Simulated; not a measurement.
```xyz
9
charge 0, multiplicity 1
C     0.4237   -0.4841   -0.0964
C     0.0667    0.5227    0.6568
N    -0.9029    1.4852    0.3583
C     0.8186   -1.4634   -0.8574
H    -1.4367    1.7758    1.1636
H    -1.5139    1.2184   -0.3993
H     0.6034    0.6952    1.5864
H     0.4120   -2.4672   -0.7563
H     1.5739   -1.3204   -1.6273
```

Describe the molecule in this file.

Formula C₃H₅N. Coordination: 1 C linear; 2 C trigonal planar; 1 N trigonal pyramidal.

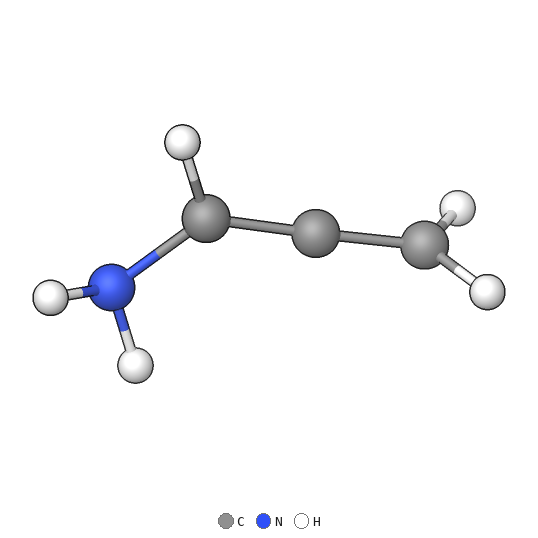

Simulated data, not a measurement (program: the program).

Time and hardware: the PBE-D4/def2-TZVPP run behind this (9 atoms in its input) needed 1.9 s on 2 threads of Arm Neoverse V1. The host was shared, and the program was a development build.
